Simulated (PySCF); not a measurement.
**C4H3ClS2: NMR shielding calculation**

C4H3ClS2, SMILES Sc1sccc1Cl, computed with GIAO wB97X-D/pcSseg-1 NMR shielding, non-relativistic, IEF-PCM acetonitrile (PySCF 2.14.0).

The geometry comes from this level: GFN2-xTB. Figures and captions count atoms from 1; the log counts them from 0 in places.

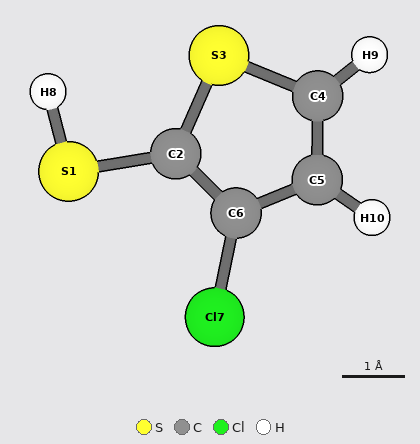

Fig. 1: The structure as given in the input (ball-and-stick view, seen on its broad side; atoms are numbered from 1 in the order of the input). Bond lengths as drawn: C–C 1.35 to 1.42 Å, C–Cl 1.72 Å, C–H 1.07 Å, C–S 1.72 to 1.75 Å and H–S 1.33 Å.

The input
```
{"job": {"xc": "wB97X-D", "basis": "pcSseg-1", "solvent": "acetonitrile", "kind": "nmr", "pop": false}, "charge": 0, "multiplicity": 1}
S      2.672019     0.032986    -0.216236
C      0.931460    -0.100395    -0.062831
S      0.119718    -1.611086     0.192253
C     -1.414396    -0.827441     0.213121
C     -1.307944     0.510845     0.035031
C      0.035115     0.930215    -0.123444
Cl     0.503529     2.564372    -0.367489
H      2.906148    -1.269602    -0.064118
H     -2.297641    -1.415563     0.357159
H     -2.139125     1.190324     0.014026
```

The first line tells a small driver script what to run in PySCF; the rest is the geometry in Å.

Launch command:
```bash
OMP_NUM_THREADS=1 python <driver script> task.json out
```

The program's output
```
coarse grid: 11080 points
cycle   1  E = -1410.5608213599  dE =  1.547e+00  |g| = 3.572e-01  |ddm| = 3.461e+00
cycle   2  E = -1410.5780346919  dE = -1.721e-02  |g| = 3.212e-01  |ddm| = 8.250e-01
cycle   3  E = -1410.6024818066  dE = -2.445e-02  |g| = 5.543e-02  |ddm| = 3.592e-01
cycle   4  E = -1410.6033376389  dE = -8.558e-04  |g| = 2.224e-02  |ddm| = 9.469e-02
cycle   5  E = -1410.6034690241  dE = -1.314e-04  |g| = 7.181e-03  |ddm| = 3.441e-02
cycle   6  E = -1410.6034837633  dE = -1.474e-05  |g| = 1.389e-03  |ddm| = 1.184e-02
cycle   7  E = -1410.6034846213  dE = -8.580e-07  |g| = 5.477e-04  |ddm| = 3.768e-03
final grid: 96192 points
cycle   8  E = -1410.6562069365  dE = -1.424e-04  |g| = 5.577e-03  |ddm| = 4.062e-02
cycle   9  E = -1410.6562098561  dE = -2.920e-06  |g| = 4.287e-03  |ddm| = 1.115e-02
cycle  10  E = -1410.6562135237  dE = -3.668e-06  |g| = 7.335e-04  |ddm| = 4.461e-03
cycle  11  E = -1410.6562136719  dE = -1.483e-07  |g| = 3.291e-04  |ddm| = 1.214e-03
cycle  12  E = -1410.6562137011  dE = -2.919e-08  |g| = 8.525e-05  |ddm| = 4.852e-04
cycle  13  E = -1410.6562137041  dE = -2.938e-09  |g| = 3.647e-05  |ddm| = 2.003e-04
cycle  14  E = -1410.6562137045  dE = -4.593e-10  |g| = 8.313e-06  |ddm| = 6.224e-05
```

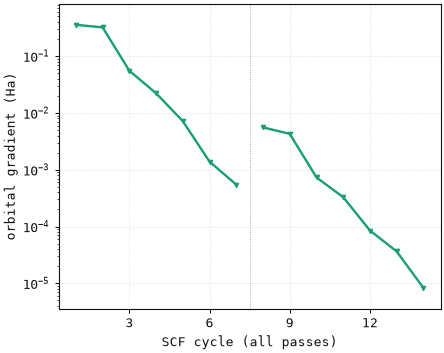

Fig. 2: Convergence of the self-consistent field: orbital gradient against the SCF cycle. The dotted line marks the change from a coarse to the final integration grid. The first 7 cycles use a coarse grid, the final grid takes over at cycle 8, and the field converges after 14 cycles in all.

```
converged SCF energy = -1410.6562137045

GIAO shielding tensors (ppm)
atom      isotropic    diamagn.    paramagn.     s11        s22        s33       span
  0 S      543.239    1054.021    -510.782    284.073    541.415    804.229    520.156
  1 C       45.151     265.188    -220.037    -31.411     43.213    123.651    155.061
  2 S      252.517    1056.860    -804.343     90.680    318.315    348.555    257.875
  3 C       53.835     259.719    -205.885    -34.398     47.133    148.770    183.167
  4 C       52.146     249.460    -197.314    -26.857     44.710    138.586    165.443
  5 C       55.967     253.345    -197.378    -25.710     86.570    107.042    132.752
  6 Cl     783.732    1146.324    -362.593    562.340    786.021   1002.834    440.494
  7 H       26.901      27.792      -0.891     18.707     26.249     35.746     17.039
  8 H       24.560      30.016      -5.455     21.617     24.204     27.861      6.245
  9 H       24.703      30.036      -5.333     20.831     26.598     26.681      5.850
```

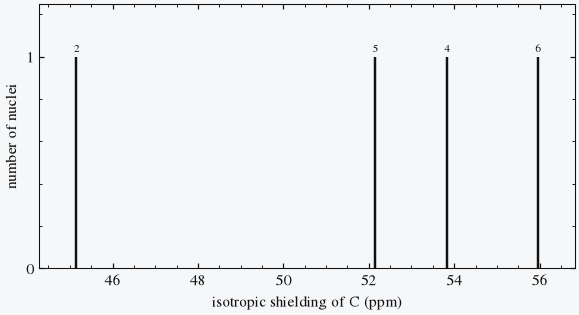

Fig. 3: Isotropic shieldings of the carbon nuclei in this fixed geometry, labelled by atom number; shielding grows to the right, so chemical shift grows to the left. The least shielded is C2 (45.2 ppm), the most shielded C6 (56.0 ppm).

Summary

```csv
quantity,value
outcome,converged
total energy,−1410.656214 hartree
HOMO,−8.12 eV
LUMO,0.94 eV
dipole moment,3.15 D
"isotropic shielding, S",252.5 to 543.2 ppm
"isotropic shielding, C",45.2 to 56.0 ppm
"isotropic shielding, Cl",783.7 ppm
"isotropic shielding, H",24.6 to 26.9 ppm
hardware,"1 CPU thread, shared host"
wall time,19 s
peak memory,0.85 GiB
```

Hardware used: one thread of Arm Neoverse V1. The machine was shared with other jobs.
